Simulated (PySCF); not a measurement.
**One shape, several levels: Si2H5 (SMILES [SiH2][SiH3])**

Wanted: a comparison of 6 runs (U-wB97X-V/STO-3G, UPBE0/STO-3G, UMP2/STO-3G, UCISD/STO-3G, ROCCSD(T)/STO-3G, FCI/STO-3G) of Si2H5. 

The calculation is run with PySCF 2.14.0.

2 further runs of the same task are left out: 2 set aside as unsound or not needed.

## (1) Starting point

The species is Si2H5 (7 atoms), meant as a doublet with charge 0. SMILES: `[SiH2][SiH3]`. The Si1–H4 distance was set to 1.786 Å, away from the relaxed value.

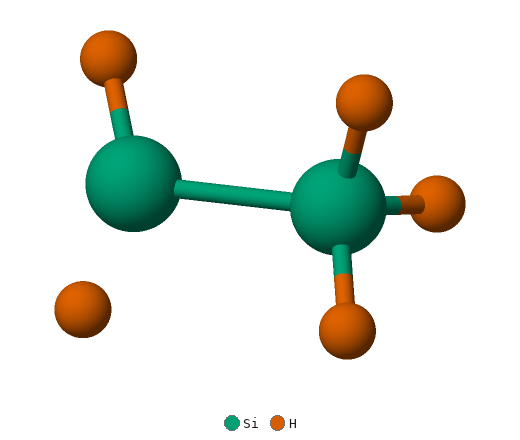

Viewed from a chosen angle; silicon teal, hydrogen orange.

## (2) The energy at U-wB97X-V/STO-3G (run 1)

job.py reads:

```python
from pyscf import gto, dft

mol = gto.M(
    atom=[
    ('Si', (0.063225, -1.308515, -0.084190)),
    ('Si', (0.630725, 0.941885, 0.044910)),
    ('H', (0.270225, -2.071215, 1.177210)),
    ('H', (-1.573600, -1.624600, -0.725600)),
    ('H', (0.482825, 1.555485, -1.301090)),
    ('H', (-0.222975, 1.695785, 1.005510)),
    ('H', (2.047725, 1.059485, 0.479110)),
],
    verbose=4,
    charge=0,
    spin=1,
    basis='sto-3g',
    max_memory=1860,
)

calc0 = dft.UKS(mol, xc='wb97x-v')
calc0.conv_tol = 1e-10
calc0.grids.level = 5
calc0.nlcgrids.level = 1
calc0.kernel()
if not calc0.converged:
    calc0 = calc0.newton().run(calc0.mo_coeff, calc0.mo_occ)

energy = calc0.e_tot
print('Final energy', energy)
```

The run is started by

```console
OMP_NUM_THREADS=1 python job.py
```

What it wrote:

```text
PySCF version 2.14.0

[... 67 lines left out ...]
WARN: HOMO -0.0861770204624988 >= LUMO -0.0861770204624986
[... 46 lines left out ...]
converged SCF energy = -575.075475396041  <S^2> = 0.75067477  2S+1 = 2.0006747
Final energy -575.0754753960412
```

Wall time 35 s (1 thread of Arm Neoverse V1, shared host); peak memory 0.24 GiB.

## (3) A single-point energy at UPBE0/STO-3G (run 2)

calc.py reads:

```python
from pyscf import gto, dft

mol = gto.M(
    atom='''
Si     0.063225    -1.308515    -0.084190
Si     0.630725     0.941885     0.044910
H      0.270225    -2.071215     1.177210
H     -1.573600    -1.624600    -0.725600
H      0.482825     1.555485    -1.301090
H     -0.222975     1.695785     1.005510
H      2.047725     1.059485     0.479110
''',
    verbose=3,
    basis='sto-3g',
    charge=0,
    spin=1,
    max_memory=1860,
)

calc0 = dft.UKS(mol, xc='pbe0')
calc0.grids.level = 5
calc0.conv_tol = 1e-10
calc0.kernel()
if not calc0.converged:
    calc0 = calc0.newton().run(calc0.mo_coeff, calc0.mo_occ)

e_final = calc0.e_tot
print('E = %.10f Eh' % e_final)
```

The run is started by

```console
OMP_NUM_THREADS=1 python calc.py
```

What it wrote:

```text
WARN: HOMO -0.115495463192187 >= LUMO -0.115495463192186

converged SCF energy = -574.925597267863  <S^2> = 0.75125483  2S+1 = 2.0012544
E = -574.9255972679 Eh
```

It took 6.3 s on 1 thread of Arm Neoverse V1, shared host; peak memory 0.23 GiB.

## (4) A single-point energy at UMP2/STO-3G (run 3)

calc.py reads:

```python
from pyscf import gto, mp

system = gto.M(
    atom='''
Si     0.063225    -1.308515    -0.084190
Si     0.630725     0.941885     0.044910
H      0.270225    -2.071215     1.177210
H     -1.573600    -1.624600    -0.725600
H      0.482825     1.555485    -1.301090
H     -0.222975     1.695785     1.005510
H      2.047725     1.059485     0.479110
''',
    spin=1,
    charge=0,
    basis='sto-3g',
    max_memory=1860,
    verbose=4,
)

mf = system.UHF()
mf.conv_tol = 1e-10
mf.kernel()
if not mf.converged:
    mf = mf.newton().run(mf.mo_coeff, mf.mo_occ)

pt = mp.MP2(mf, frozen=10).run()
energy = pt.e_tot
print('E(%s) = %.9f' % ('MP2', energy))
```

The run is started by

```console
OMP_NUM_THREADS=1 python calc.py
```

What it wrote:

```text
PySCF version 2.14.0

[... 95 lines left out ...]
converged SCF energy = -574.014618677842  <S^2> = 0.75556895  2S+1 = 2.0055612
[... 1 line left out ...]
******** <class 'pyscf.mp.ump2.UMP2'> ********
nocc = (np.int64(7), np.int64(6)), nmo = (13, 13)
frozen orbitals 10
E(UMP2) = -574.09261880539  E_corr = -0.0780001275470027
E(SCS-UMP2) = -574.105927126548  E_corr = -0.0913084487058057
E_corr(same-spin) = -0.00264427425068952
E_corr(oppo-spin) = -0.0753558532963132
E(MP2) = -574.092618805
```

Wall time 0.93 s (1 thread of Arm Neoverse V1, shared host); peak memory 0.12 GiB.

Runs 4 to 5 aren't shown in full; the table further down has their settings and results.

## (5) The energy at FCI/STO-3G (run 6)

calc.py reads:

```python
from pyscf import gto, scf, mcscf

system = gto.M(
    atom='''
Si   0.063225  -1.308515  -0.084190
Si   0.630725   0.941885   0.044910
H    0.270225  -2.071215   1.177210
H   -1.573600  -1.624600  -0.725600
H    0.482825   1.555485  -1.301090
H   -0.222975   1.695785   1.005510
H    2.047725   1.059485   0.479110
''',
    spin=1,
    charge=0,
    verbose=3,
    basis='sto-3g',
    max_memory=1860,
)

myscf = scf.ROHF(system)
myscf.conv_tol = 1e-10
myscf.kernel()
if not myscf.converged:
    myscf = myscf.newton().run(myscf.mo_coeff, myscf.mo_occ)

cas = mcscf.CASCI(myscf, myscf.mo_coeff.shape[-1] - 10, (system.nelec[0] - 10, system.nelec[1] - 10))  # full CI above the frozen core
cas.fix_spin_(ss=0.75)
cas.kernel()
energy = cas.e_tot
print('E = %.10f Eh' % energy)
```

The run is started by

```console
OMP_NUM_THREADS=1 python calc.py
```

What it wrote:

```text
converged SCF energy = -574.014042174502
CASCI E = -574.134851396741  E(CI) = -25.5746840361647  S^2 = 0.7500000
E = -574.1348513967 Eh
```

Run time: 77 s. Hardware: 1 thread of Arm Neoverse V1, shared host; peak memory 0.76 GiB.

## (6) All runs side by side

| run | level | nlc grid | integration grid | energy (Eh) | dipole moment (D) of the reference | HOMO energy (eV) | LUMO energy (eV) | wall time |
| --- | --- | --- | --- | --- | --- | --- | --- | --- |
| 1 | U-wB97X-V/STO-3G | 1 | 5 | -575.075475 | 0.43 | -5.23 | 3.62 | 35 s |
| 2 | UPBE0/STO-3G | – | 5 | -574.925597 | 0.42 | -2.94 | 1.54 | 6.3 s |
| 3 | UMP2/STO-3G | – | – | -574.092619 | 0.61 | -6.02 | 6.33 | 0.93 s |
| 4 | UCISD/STO-3G | – | – | -574.125263 | 0.61 | -6.02 | 6.33 | 0.85 s |
| 5 | ROCCSD(T)/STO-3G | – | – | -574.134298 | 0.60 | – | – | 0.91 s |
| 6 | FCI/STO-3G | – | – | -574.134851 | 0.60 | – | – | 77 s |

## (7) What came out

```
                                           quantity          value
                                run 6: total energy  -574.13485 Eh
        run 6: dipole moment (Hartree–Fock density)         0.60 D
run 6: correlation energy (10 core orbitals frozen)     -120.8 mEh
```

**Reading.** Against full CI in this basis: UMP2 +42.2 mEh; UCISD +9.6 mEh; ROCCSD(T) +0.6 mEh. Totals of different functionals can't be ranked against each other. In runs 1, 2, 3, 4, 5, 6 the basis is minimal, so the values are rough. All runs together took 2 min, the longest 77 s.
